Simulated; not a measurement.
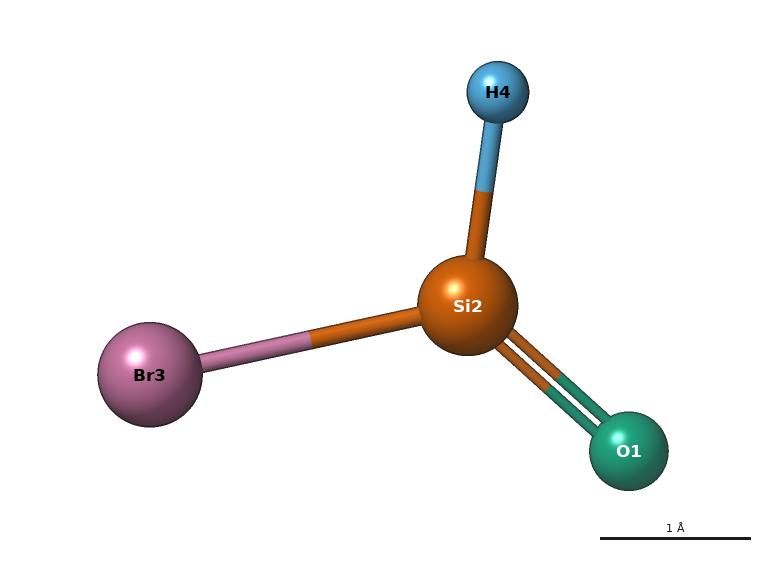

Orthographic view with a scale bar. Computed geometry: PBE0-D4/def2-TZVP optimisation. No frequency run is at hand to confirm it as a minimum.

Write Cartesian coordinates in Å in the frame of the picture: x to the right, y up, z towards the viewer, origin at the mean of the atomic positions.

```xyz
4
BrHOSi
O    1.29  -0.97  -0.46
Si   0.21   0.00  -0.03
Br  -1.91  -0.46   0.18
H    0.41   1.42   0.31
```

Run time: the PBE0-D4/def2-TZVP relaxation behind this (4 atoms in its input) needed 15 s on 2 threads of Arm Neoverse V2. The host was shared, so the time is rough. The program was a development build.
